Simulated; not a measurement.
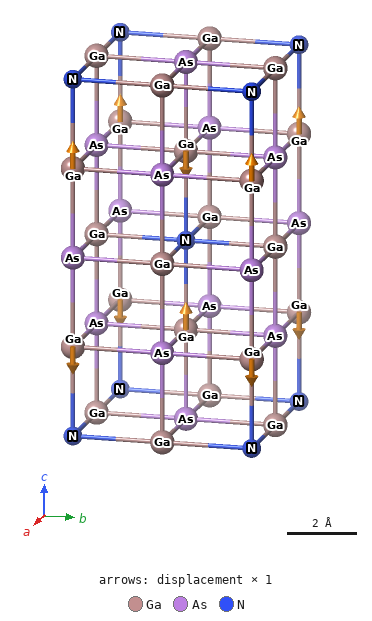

A relaxation of solid Ga4As3N (a generated structure, set up in I4/mmm) (coarse preliminary run). The starting structure is drawn; orange arrows show the displacements (the part carried along by the change of the cell is left out), at their true length.

Style: ball-and-stick. Shown: the conventional cell (2 times the calculation's cell), slightly off an axis. Lengths and directions refer to the drawn axes.

All numbers below come from DFT PBE, scalar-relativistic, plane waves, PAW.

Input file:
```yaml
crystal:
  lattice:
    - [-2.69213813, 2.69213813, 5.38427625]
    - [2.69213813, -2.69213813, 5.38427625]
    - [2.69213813, 2.69213813, -5.38427625]
  atoms:
    - { symbol: Ga, position: [0.0, 0.5, 0.5] }
    - { symbol: Ga, position: [0.75, 0.75, 0.0] }
    - { symbol: Ga, position: [0.5, 0.0, 0.5] }
    - { symbol: Ga, position: [0.25, 0.25, 0.0] }
    - { symbol: As, position: [0.25, 0.75, 0.5] }
    - { symbol: As, position: [0.75, 0.25, 0.5] }
    - { symbol: As, position: [0.5, 0.5, 0.0] }
    - { symbol: "N", position: [0.0, 0.0, 0.0] }
basis:
  ecutwfc: 420
kpoints:
  mp_grid: { grid: [4, 4, 4] }
hamiltonian:
  xc: pbe
scf:
  occupations: { method: gaussian, width: 0.1 }
  lower_state_search: "off"
output:
  forces: true
  stress: true
  eigenvalues: true
relax:
  adjacent_minimum: "off"
  f_tol: 0.04
  max_steps: 70
  cell: { stress_tol: 0.4 }
```

Command:
```bash
dft run input.yaml --threads 1 --pin off --max-ram 2560MiB --backend cpu --events-out ev --progress --plain --runs-dir out
```

Question: Which element moves most?

Answer: Gallium: up to 0.84 Å, against 0.00 Å for arsenic.

Question: Describe the change and its energy.

Answer: The largest moves relative to the cell, 0.84 Å, are those of Ga2 and Ga4. Ga4 goes along −c. As and N stay in place. The volume changes by −9.8 %, with a = b 5.384 → 4.997 Å (−7.2 %), c 10.769 → 11.276 Å (+4.7 %). Some distances before and after: Ga2–As7 2.692 → 3.661 Å, Ga2–N8 2.692 → 1.977 Å, Ga1–As7 2.692 → 2.499 Å, Ga1–N8 2.692 → 2.499 Å. Near contacts open: Ga2–As7 (2.69 → 3.66 Å), Ga4–As7 (2.69 → 3.66 Å). Bond angles that change, for instance: As5–Ga4–As5 180.0° → 142.7°, Ga2–As6–Ga2 180.0° → 142.7°, Ga1–As6–Ga2 90.0° → 71.4°. The space group stays I4/mmm (No. 139). After 7 accepted moves (9 points after the start) the energy has fallen by 243 meV per atom. The largest force component goes from 0.88 to 0.022 eV/Å. The pressure goes from −6.27 to 0.07 GPa. The line search rejected the trial step at point 7 of the run, counted from 0. The SCF was repeated once at an unchanged geometry on a basis and grid sized afresh for the cell, which shifted the energy by 0.6 meV per atom at most. The run took 60 s on 1 thread of Intel(R) Xeon(R) Platinum 8488C (Sapphire Rapids), on a shared host, peak memory 0.56 GiB.
